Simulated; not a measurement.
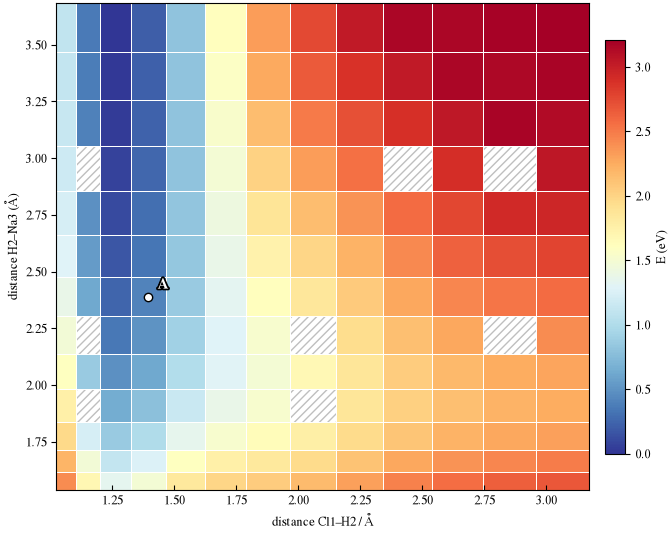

The system Cl + HNa, spin multiplicity 2. First axis: distance Cl1–H2. Second axis: distance H2–Na3. Nothing is relaxed (the angle Cl1–H2–Na3 is fixed at 180 degrees). The grid has 13 × 13 points. At 8 points there is no value. Points are written as (first, second). Energies: eV, counted from the lowest grid point. Energies and slopes of some neighbouring points disagree (a jump in structure or state, or too coarse a mesh). In part of the range the unrestricted reference is strongly spin-contaminated. Level of theory: UHF/aug-cc-pVTZ.

Drawn: one coloured cell a grid point, hatched blanks where no value was computed, the point A.

Q: Which way does the force act at A, and how strong is it?

A: A, at (1.394 Å, 2.388 Å), is not a stationary point. The computed force is 2.5 eV for each Å towards smaller values of distance Cl1–H2 and 0.44 eV for each Å towards larger values of distance H2–Na3.

Time and hardware: the run behind this (3 atoms in its input) took 14 min of wall time on one thread of Arm Neoverse V2. The host was shared, so the time is rough. The program was a development build.
